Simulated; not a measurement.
# Band gap of CsH (rocksalt (001) film, 5 layers) from density functionals to GW

What gap does each level of theory give for CsH (rocksalt (001) film, 5 layers), and in what time?

Calculated with an electronic-structure code; density functionals, hybrids and G0W0, plane waves, PAW.

**1. The starting structure**

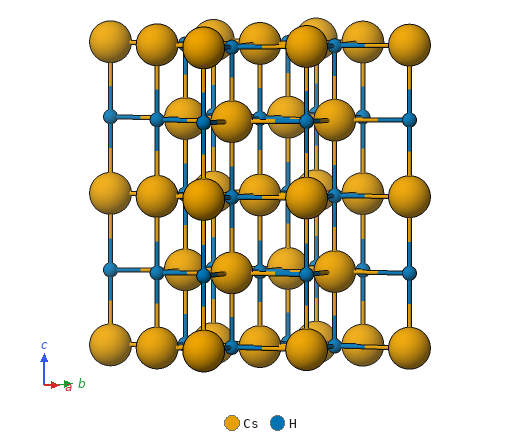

Start, viewed from the side, with the c axis up; caesium orange, hydrogen blue. 2×2×1 cells are drawn. Some periodic images of atoms are drawn too.

The cell holds 10 atoms: 5 Cs and 5 H. Cell: a = 4.509 Å, b = 4.509 Å, c = 47.400 Å, α = 90.0°, β = 90.0°, γ = 90.0°. It derives from CsH. Vacuum lies along c.

The structure was relaxed with LDA (ions only). The runs that relaxed it are not among those shown. Spin-orbit coupling is left out unless a step names it. The default PAW set here is soft_2. Its files were made with PBE. The Coulomb interaction is cut off across the vacuum.

**2. LDA on the 4×4×1 mesh**

Levels along a band path and on the mesh show where this functional puts the band edges.

This step: DFT, LDA, plane waves, PAW.

Contents of input.yaml:

```yaml
crystal:
  lattice:
    - [4.5085128368, 0.0, 0.0]
    - [0.0, 4.5085128368, 0.0]
    - [0.0, 0.0, 47.4]
  atoms:
    - { symbol: Cs, position: [0.0, 0.0, 0.3722986079] }
    - { symbol: H, position: [0.5, 0.5, 0.3735148479] }
    - { symbol: Cs, position: [0.5, 0.5, 0.4362516392] }
    - { symbol: H, position: [0.0, 0.0, 0.4354455591] }
    - { symbol: Cs, position: [0.0, 0.0, 0.5] }
    - { symbol: H, position: [0.5, 0.5, 0.5] }
    - { symbol: Cs, position: [0.5, 0.5, 0.5637483608] }
    - { symbol: H, position: [0.0, 0.0, 0.5645544409] }
    - { symbol: Cs, position: [0.0, 0.0, 0.6277013921] }
    - { symbol: H, position: [0.5, 0.5, 0.6264851521] }
  periodic: [true, true, false]
kpoints:
  mp_grid: { grid: [4, 4, 1] }
  band_path:
    path: [[0, 0, 0], [0.5, 0, 0], [0.5, 0.5, 0], [0, 0.5, 0], [0, 0, 0]]
    npoints: 10
hamiltonian:
  xc: lda
scf:
  occupations: { method: fermi_dirac, width: 0.02 }
  n_extra_bands: 7
output:
  eigenvalues: true
  forces: true
  stress: true
  write_density: true
  write_potential: true
  elf: true
  volumetric_format: npy
```

On the command line:

```console
> dft run input.yaml --threads 4 --pin off --max-ram 17510MiB --backend cpu --events-out ev --progress --plain --runs-dir out
```

Numbers of over 12 decimals in the logs are rounded to 6 here.

Output:

```text
scf.n_extra_bands = 7 over 25 filled bands (N_el = 50.0): the run solves 32 bands
Engine: dft, aarch64-unknown-linux-gnu
Pseudopotentials: kind: paw
Pseudopotential: Cs, paw, valence charge 9, recommended cutoff 420 eV (normal), Cs.paw
Pseudopotential: H, paw, valence charge 1, recommended cutoff 420 eV (normal), H.paw
Functional definition: SPW92
  exchange = slater_x
  correlation = pw_c
Crystal: 10 atoms, lattice volume = 963.485 Å³
Basis set: ecut = 420 eV, 18927 PW (Γ)
Bands: 32, of which v1, the nominal top of the filled ones, is band 25 counted from 1 (24 counted from 0)
Symmetry: 16 space group operations
Space group: P4/mmm (ITA 123), of the structure as read, at distance tolerance 9.9e-5 Å
k-points: 6 of 16
Non-local potential: Cs, projectors of the file, l = 0: 3, l = 1: 2, l = 2: 2, l = 3: 2
Non-local potential: H, projectors of the file, l = 0: 2, l = 1: 1
PAW form: soft (Blöchl's): semilocal exchange-correlation on the pseudo side does not see the compensation charge
PAW frozen core: Cs, regenerated for the run's functional, and the local potential with it (the file was generated under x = pbe(κ = 0.804, μ = 0.219515), c = pbe(β = 0.066725))
PAW one-centre angular grid: Cs, 194 points (default); XC on 64 Gauss nodes
PAW one-centre angular grid: H, 110 points (default); XC on 64 Gauss nodes
Initial density: superposition of atomic densities (neutral atoms: chi_scale 0, normalization atom), corrected by the library's trained network
Initial wavefunctions: pseudopotential atomic-orbital guess
Functional: x = slater, c = lda
SCF iter   1: F=—  HF=-27604.188403 eV  |F-HF|=—  |Δ(HF+E_count)|=         —  Δρ=4.39e-3  dr2=2.08e-1  ethr=1.77e-3  ⟨swp⟩=23.7  Hψ=1884  notcnv=0
preconditioner: auto → Resta (q_TF=auto, 1.666 Å⁻¹)  ε∞=1.6  [insulator: Δε(μ)=1.645 eV  Ē_g=9.663 eV  σ=0.020 eV  W_gap=1.00  n_scr=76 (ndim 8)  ℏωp=7.6 eV  f_vac=0.656  D(μ)=0.00/eV (n_scr^D=0)  ε∞_Penn≈1.6  vacuum switching on, ρ_ref=6.8e-3 e/Å³]
SCF iter   2: F=—  HF=-27604.120970 eV  |F-HF|=—  |Δ(HF+E_count)|=   6.74e-2  Δρ=1.16e-3  dr2=1.20e-2  ethr=4.16e-4  ⟨swp⟩=3.0  Hψ=311  notcnv=0  defer=9
SCF iter   3: F=—  HF=-27604.119314 eV  |F-HF|=—  |Δ(HF+E_count)|=   1.66e-3  Δρ=2.52e-4  dr2=7.17e-4  ethr=2.40e-5  ⟨swp⟩=4.0  Hψ=411  notcnv=0  defer=12
SCF iter   4: F=—  HF=-27604.119442 eV  |F-HF|=—  |Δ(HF+E_count)|=   1.28e-4  Δρ=8.01e-5  dr2=5.98e-5  ethr=1.43e-6  ⟨swp⟩=3.2  Hψ=444  notcnv=0  defer=12
SCF iter   5: F=—  HF=-27604.119535 eV  |F-HF|=—  |Δ(HF+E_count)|=   9.27e-5  Δρ=2.07e-5  dr2=4.42e-6  ethr=1.20e-7  ⟨swp⟩=2.8  Hψ=347  notcnv=0  defer=12
SCF iter   6: F=—  HF=-27604.119535 eV  |F-HF|=—  |Δ(HF+E_count)|=   1.21e-7  Δρ=1.07e-5  dr2=2.70e-6  ethr=8.84e-9  ⟨swp⟩=3.2  Hψ=370  notcnv=0  defer=12
SCF iter   7: F=—  HF=-27604.119534 eV  |F-HF|=—  |Δ(HF+E_count)|=   8.94e-7  Δρ=3.45e-6  dr2=2.33e-7  ethr=5.41e-9  ⟨swp⟩=2.2  Hψ=290  notcnv=0  defer=12
SCF iter   8: F=-27604.119534 eV  HF=-27604.119534 eV  |F-HF|=3.79e-9  |Δ(HF+E_count)|=   9.47e-8  Δρ=4.64e-7  dr2=5.11e-9  ethr=2.00e-10  ⟨swp⟩=38.2  Hψ=2040  notcnv=0
SCF 1 converged in 8 iterations: F = -27604.119534 eV  dr2 = 5.11e-9
[...]
NSCF: frozen V_eff on 41 k-points
WARN: The output density's exchange-correlation potential varies sharply where the density is thin. Do not read a vacuum level from v_tot or v_xc, or from such a field of the output density. On a cell that repeats whose density bears no net charge and no dipole along the vacuum's axis use v_es (v_loc + v_h of the components); under efield.dipole_correction with no amplitude use v_es + v_field, which holds any externa [...]
SCF converged after 8 iterations
Free energy (F): -27604.119534 eV
Harris-Foulkes:  -27604.119534 eV  (|F-HF|=3.79e-9)
Internal energy: -27604.119534 eV  (E = F + TS)
E sigma→0 (E₀):  -27604.119534 eV
Fermi energy:    -2.337689 eV
--- Per-component energies (eV) ---
  E_band       = -640.533817
  E_kinetic    = 774.451695
  E_local      = -77850.016284  (includes V_loc(G=0)·N_el)
  E_nonlocal   = 168.903572
  E_hartree    = 38536.544911
  E_xc         = -906.624333
  E_vxc        = -688.644243  (∫ρ·V_xc dr)
  E_paw        = -24516.402825  (= ΣΔE_a)
  E_vpaw       = -118.322032  (= ΣTr[D̂ρ^β])
  E_aug_tail   = -0.005068  (compensation charges beyond the density's cutoff)
  E_ewald      = 36187.676018
  E_core_change = 1.352781  (= ΣΔE_core)
  E_smearing   = -0.000000  (= −TS)
  E_closure    = 0.000000  (closes the sum)
  Σ components = -27604.119534   (vs F -27604.119534, Δ=0.00e0)
--- Forces (eV/Å), atoms counted from 1 ---
  atom   1  Cs     0.00000000     0.00000000    -0.00168976
  atom   2  H      0.00000000     0.00000000    -0.00220837
  atom   3  Cs     0.00000000     0.00000000    -0.00071450
  atom   4  H      0.00000000     0.00000000    -0.00139837
  atom   5  Cs    -0.00000000     0.00000000     0.00000000
  atom   6  H      0.00000000     0.00000000     0.00000000
  atom   7  Cs     0.00000000     0.00000000     0.00071450
  atom   8  H      0.00000000     0.00000000     0.00139837
  atom   9  Cs     0.00000000     0.00000000     0.00168976
  atom  10  H      0.00000000     0.00000000     0.00220837
  max |Σ_I F_I| component: 4.34e-19 eV/Å
--- 2D stress c σ (N/m, compression-positive) ---
       -2.222931       0.000000       0.000000
        0.000000      -2.222931       0.000000
        0.000000       0.000000       0.000000
  P = ½ c Tr σ = -2.2229 N/m
--- Band table (eV; the first three rows and the last of 6) ---
  k-point 0: bands = [... 21 lower, -4.7754, -4.6592, -4.4149, -4.3951, -0.7325 (-0.7338°), -0.7321 (-0.7334°), -0.6257 (-0.6257°), -0.2606 (-0.2605°), ... 3 higher]
  k-point 1: bands = [... 21 lower, -4.2560, -4.2539, -3.9755, -3.9156, -0.6931 (-0.6932°), -0.6283 (-0.6285°), -0.4671 (-0.4671°), -0.1975 (-0.1983°), ... 3 higher]
  k-point 2: bands = [... 21 lower, -3.8718, -3.6039, -3.4789, -3.3141, -1.3571, -1.3277, -0.8769, -0.8331, ... 3 higher]
  k-point 5: bands = [... 21 lower, -4.6162, -4.3290, -4.2161, -4.0591, -0.4287, -0.4287, -0.0096, -0.0096, ... 3 higher]
  ° read free of the cell's end (the report's vacuum.weakly_bound_levels)
```

Run time: 17 s. Hardware: 4 threads of Arm Neoverse V2, shared host; peak memory 1.4 GiB; 62 s of CPU time.

In the SCF lines HF is the Harris–Foulkes energy and dr2 the Hartree energy of the density residual, in eV; the loop may stop once dr2 is under the threshold and the program's other checks hold. Hψ counts applications of the Hamiltonian.

Numbers from this step:

```yaml
filled_bands: 25
gap: 1.957 eV
valence_top_at: X
conduction_bottom_at: X
least_direct_gap: 1.957 eV
cell_height: 47.40 Å
thickness_between_outer_atoms: 12.11 Å
ionisation_potential_top_face: 3.314 eV
electron_affinity_top_face: 1.357 eV
```

Over mesh and path the gap is 1.957 eV, direct, at k = (0.500, 0.000, 0.000). The program's warnings for this run: xc potential rough in thin density.

**3. LDA+SOC on the 4×4×1 mesh**

This run has two-component orbitals with spin-orbit coupling.

This step: DFT, LDA with spin-orbit coupling, plane waves, PAW.

Changes to input.yaml since step 2:

```diff
@@ -20,4 +20,4 @@
   band_path:
-    path: [[0, 0, 0], [0.5, 0, 0], [0.5, 0.5, 0], [0, 0.5, 0], [0, 0, 0]]
-    npoints: 10
+    path: [[0.0, 0.0, 0.0], [0.5, 0.0, 0.0], [0.5, 0.5, 0.0], [0.0, 0.5, 0.0]]
+    npoints: 1
 hamiltonian:
@@ -25,4 +25,7 @@
 scf:
-  occupations: { method: fermi_dirac, width: 0.02 }
-  n_extra_bands: 7
+  occupations: { method: fixed }
+  n_extra_bands: 14
+magnetization:
+  noncollinear: true
+  spin_orbit: true
 output:
```

Output:

```text
[...]
non-collinear run that drives no moment, with spin-orbit: no starting moment large enough to seed its density (crystal.atoms[].spin), no starting occupations that ask for one, no magnetisation constraint and no magnetic field, so the semilocal B_xc is pinned to zero
Crystal: 10 atoms, lattice volume = 963.485 Å³
Basis set: ecut = 420 eV, 18927 PW (Γ)
Bands: 64, of which v1, the nominal top of the filled ones, is band 50 counted from 1 (49 counted from 0)
Symmetry: 16 space group operations + 16 with time reversal
[...]
k-points: 6 of 16
Projection manifold: j_resolved (fully-relativistic pseudo-atomic orbitals)
[...]
atom   9  Cs     0.00000000     0.00000000     0.00103594
  atom  10  H      0.00000000     0.00000000     0.00153522
  max |Σ_I F_I| component: 3.45e-31 eV/Å
--- 2D stress c σ (N/m, compression-positive) ---
       -2.234770       0.000000       0.000000
        0.000000      -2.234770       0.000000
        0.000000       0.000000       0.000000
  P = ½ c Tr σ = -2.2348 N/m
--- Band table (eV; the first three rows and the last of 6) ---
  k-point 0: bands = [... 46 lower, -4.4161, -4.4161, -4.3951, -4.3951, -0.7353 (-0.7366°), -0.7353 (-0.7366°), -0.7348 (-0.7361°), -0.7348 (-0.7361°), ... 10 higher]
  k-point 1: bands = [... 46 lower, -3.9768, -3.9768, -3.9156, -3.9156, -0.6963 (-0.6964°), -0.6963 (-0.6964°), -0.6290 (-0.6292°), -0.6290 (-0.6292°), ... 10 higher]
  k-point 2: bands = [... 46 lower, -3.4803, -3.4803, -3.3148, -3.3148, -1.3573, -1.3573, -1.3279, -1.3279, ... 10 higher]
  k-point 5: bands = [... 46 lower, -4.2188, -4.2188, -4.0620, -4.0620, -0.4342, -0.4342, -0.4267, -0.4267, ... 10 higher]
  ° read free of the cell's end (the report's vacuum.weakly_bound_levels)
[key lines of the parts left out:]
SCF converged after 8 iterations
Magnetization: |M| = 0.0000 μB,  M = (+0.0000, +0.0000, +0.0000) μB
Free energy (F): -27624.633059 eV
Fermi energy:    -3.314836 eV
```

It took 66 s on 4 threads; peak memory 3.6 GiB; 4.3 min of CPU time.

Numbers from this step:

| Property | Result |
| --- | --- |
| gap | 1.958 eV |
| valence top at | X |
| conduction bottom at | X |
| least direct gap | 1.958 eV |
| cell height | 47.40 Å |
| thickness between outer atoms | 12.11 Å |
| ionisation potential (top face) | 3.315 eV |
| electron affinity (top face) | 1.357 eV |

Over mesh and listed points the gap is 1.958 eV, direct, at k = (0.500, 0.000, 0.000). LDA+SOC against LDA: 1.958 − 1.957 = +0.001 eV, with the same mesh, set of files (read in its fully relativistic form for the spin-orbit run) and cutoff, and both edges at the same k points. The spin-orbit run sees mesh and listed points alone, so its gap is an upper bound: the coupling can move an edge off these points, and the change over the zone, its sign included where it is small, is not known. The program's warnings for this run: xc potential rough in thin density.

**4. HSE06 on the 4×4×1 mesh**

HSE06 mixes in a quarter of exact exchange at short range.

This step: DFT, HSE06, plane waves, PAW.

Changes to input.yaml since step 3:

```diff
@@ -23,13 +23,8 @@
 hamiltonian:
-  xc: lda
+  xc: hse06
 scf:
   occupations: { method: fixed }
-  n_extra_bands: 14
-magnetization:
-  noncollinear: true
-  spin_orbit: true
+  n_extra_bands: 7
 output:
   eigenvalues: true
-  forces: true
-  stress: true
   write_density: true
```

Output:

```text
[...]
davidson cushion auto → on  (no smearing: the cushion is to keep the highest requested band from converging to the state above it; pin scf.eigensolver.cushion to override)
[...]
k-point 0: bands = [... 21 lower, -5.1048, -5.0881, -4.8134, -4.7540, -0.4995, -0.4987, 0.2917, 0.6243, ... 3 higher]
  k-point 1: bands = [... 21 lower, -4.6759, -4.5919, -4.3686, -4.2744, -0.2028, -0.1934, 0.4193, 0.4926, ... 3 higher]
  k-point 2: bands = [... 21 lower, -4.2835, -4.0125, -3.8737, -3.7221, -0.4698, -0.4507, -0.0268, 0.0065, ... 3 higher]
  k-point 5: bands = [... 21 lower, -5.0463, -4.7523, -4.6288, -4.4754, 0.4871, 0.4871, 0.8850, 0.8850, ... 3 higher]
  the weakly bound empty levels are not read free of the cell's end (exact_exchange)
[key lines of the parts left out:]
Free energy (F): -28459.531372 eV
Fermi energy:    -3.722143 eV
```

The job ended after 5.6 min (4 threads; peak memory 3.8 GiB).

This step gave:

| Property | Result |
| --- | --- |
| gap | 3.223 eV |
| valence top at | X |
| conduction bottom at | Γ |
| least direct gap | 3.252 eV |
| ionisation potential (top face) | 3.722 eV |
| electron affinity (top face) | 0.4994 eV |
| exact-exchange fraction | 0.25 |

Over mesh and listed points the gap is 3.223 eV, from k = (0.500, 0.000, 0.000) to k = Γ. The least direct gap found is 3.252 eV, at k = (0.500, 0.000, 0.000). HSE06 against LDA: 3.223 − 1.957 = +1.266 eV. Mesh, set of files and cutoff are the same, but the conduction bottom lies at another k point, so this need not be the shift of one pair of states. The program's warnings for this run: xc potential rough in thin density.

**5. G0W0@LDA, 4×4×1 mesh, 660 empty bands, screening to 45 eV**

G0W0 replaces the xc potential by a self-energy built once from the orbitals of the start. Levels are corrected in the window of bands that the input names, at points of the mesh.

This step: G0W0 on LDA, plane waves, PAW.

Changes to input.yaml since step 4:

```diff
@@ -19,15 +19,12 @@
   mp_grid: { grid: [4, 4, 1] }
-  band_path:
-    path: [[0.0, 0.0, 0.0], [0.5, 0.0, 0.0], [0.5, 0.5, 0.0], [0.0, 0.5, 0.0]]
-    npoints: 1
 hamiltonian:
-  xc: hse06
+  xc: lda
 scf:
   occupations: { method: fixed }
-  n_extra_bands: 7
-output:
-  eigenvalues: true
-  write_density: true
-  write_potential: true
-  elf: true
-  volumetric_format: npy
+  convergence: { dr2_threshold: 1.0e-10 }
+gw:
+  n_empty_bands: 660
+  ecut_chi: 45.0
+  qp_bands: [v3, c3]
+  qp_kpoints: band_edges
+  screening: { model: contour_deformation }
```

Output:

```text
[...]
Crystal: 10 atoms, lattice volume = 963.485 Å³
Basis set: ecut = 420 eV, 18927 PW (Γ)
Bands: 35, of which v1, the nominal top of the filled ones, is band 25 counted from 1 (24 counted from 0)
[... 1 set-up line as in the run before ...]
[...]
k-points: 6 of 16
[...]
1    24     -3.9756   -13.2726     2.1404    -9.9883  0.7351    -5.1820    -5.1195  root
[...]
5    25     -4.0591   -13.2084     2.2476    -9.8067  0.7274    -5.2829    -5.2132  root
     5    26     -0.4288    -3.5821    -3.3009    -8.0702  0.8066     0.8082     0.7584  root
     5    27     -0.4288    -3.5821    -3.3009    -8.0702  0.8066     0.8082     0.7584  root
     5    28     -0.0096    -3.7688    -3.2425    -8.2296  0.8027     1.2710     1.2086  root
[key lines of the parts left out:]
SCF converged after 10 iterations
Free energy (F): -27604.119534 eV
Fermi energy:    -3.314176 eV
```

Elapsed: 7.2 min, on 4 threads; peak memory 8.9 GiB; 27 min of CPU time.

This step gave:

- bands summed: 685
- plane waves in the screening matrix: 703
- G0W0 gap over the corrected points: 4.173 eV
- k of the valence top: 0, -0.5, 0
- k of the conduction bottom: 0, -0.5, 0
- starting gap on the mesh: 1.957 eV
- Z at the valence top: 0.7467
- Z at the conduction bottom: 0.8177
- least direct G0W0 gap over the corrected points: 4.173 eV

Over all 6 irreducible mesh points the G0W0 gap is 4.173 eV, direct, at k = (0.000, -0.500, 0.000). The LDA gap of this run on the mesh is 1.957 eV. The two states that bound the G0W0 gap lie that far apart at the start, so the correction of the gap is 4.173 − 1.957 = +2.216 eV.

**6. Gap and time by level**

Each gap is the least one over the points named; times are wall times on shared hosts, not benchmarks. A G0W0 time includes the run's own self-consistent start. Runs with listed points see these and the mesh alone, so an edge that moves elsewhere is missed. Rows marked * are further runs, not shown as steps, whose inputs differ from the G0W0 step on the same start in the columns given; solver thresholds can differ too. Symmetry makes (0.500, 0.000, 0.000) and (0.000, -0.500, 0.000) one point.

```tsv
level	mesh	files, cutoff	bands summed, screening	points	gap (eV)	valence top	conduction bottom	least direct gap (eV)	time
LDA	4×4×1	soft_2 PAW, 420 eV	-	mesh and path	1.957	(0.500, 0.000, 0.000)	(0.500, 0.000, 0.000)	1.957	17 s
LDA+SOC	4×4×1	soft_2 PAW, 420 eV	-	mesh and listed points	1.958	(0.500, 0.000, 0.000)	(0.500, 0.000, 0.000)	1.958	66 s
HSE06	4×4×1	soft_2 PAW, 420 eV	-	mesh and listed points	3.223	(0.500, 0.000, 0.000)	Γ	3.252	5.6 min
G0W0@LDA*	4×4×1	soft_2 PAW, 420 eV	298, 25 eV	all 6 irreducible mesh points	4.107	(0.000, -0.500, 0.000)	(0.000, -0.500, 0.000)	4.107	1.9 min
G0W0@LDA	4×4×1	soft_2 PAW, 420 eV	685, 45 eV	all 6 irreducible mesh points	4.173	(0.000, -0.500, 0.000)	(0.000, -0.500, 0.000)	4.173	7.2 min
```

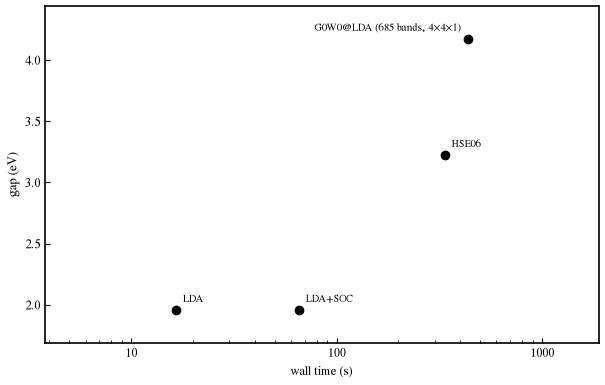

Gap against wall time for the runs shown as steps.

**7. Outcome**

* LDA, over mesh and path: 1.957 eV
* LDA+SOC, over mesh and listed points: 1.958 eV
* HSE06, over mesh and listed points: 3.223 eV
* G0W0@LDA (685 bands, 4×4×1), over all 6 irreducible mesh points: 4.173 eV
* known limits: finite bands, screening cutoff and k mesh; no spin-orbit coupling in G0W0; screening cutoff under 40 eV in some runs

The rows run from 1.957 eV (LDA) to 4.173 eV (G0W0@LDA (685 bands, 4×4×1)). They differ in bands and screening cutoff of G0W0 and the points over which the gap was sought as well as in level, so only pairs that share these are like for like. LDA+SOC against LDA: 1.958 − 1.957 = +0.001 eV, with the same mesh, set of files (read in its fully relativistic form for the spin-orbit run) and cutoff, and both edges at the same k points. The spin-orbit run sees mesh and listed points alone, so its gap is an upper bound: the coupling can move an edge off these points, and the change over the zone, its sign included where it is small, is not known. G0W0@LDA (685 bands, 4×4×1) moves the gap of its own start on the mesh by 4.173 − 1.957 = +2.216 eV, between the same two levels. Both edges that LDA shows over mesh and path lie at k points where levels were corrected. Levels at other points were not corrected, so a lower G0W0 gap elsewhere in the zone is not ruled out. What spin-orbit coupling does to the G0W0 levels was not computed, so no sum with the G0W0 gap is formed. For G0W0@LDA: from 298 bands and 25 eV to 685 bands and 45 eV the gap moves by 4.173 − 4.107 = +0.066 eV; bands and screening cutoff rise together, so their parts are not told apart. Two runs can't test a law of convergence, so the limit is not known. The G0W0 runs are scalar-relativistic. No pair of G0W0 runs that differ in the mesh alone is shown (4×4×1 is a supercell whose nearest images lie 18 Å apart), so the error from the mesh is not known here. G0W0 is shown with one set of atomic data (soft_2 PAW), so the error from the files is not known here. A screening cutoff under 40 eV is crude: G0W0@LDA with 298 bands at 25 eV.

[Paths, hosts, dates, memory and timing lines, banners, echoed tables and standing remarks are left out of the program output.]

[Logs are printed without paths, hosts, clocks, repeated set-up lines and the standing remarks that a program may print on its own settings, such as how far it seeks lower states.]

[Runs of the session that timed out or met a known fault of the program may be left out.]

[Cells called generated may have been cut or substituted from an entry of the Crystallography Open Database or the Materials Project.]

[Hosts, paths, dates, database ids (printed as entryN), source tags and the programs' standing remarks are cut or masked in the printed files.]
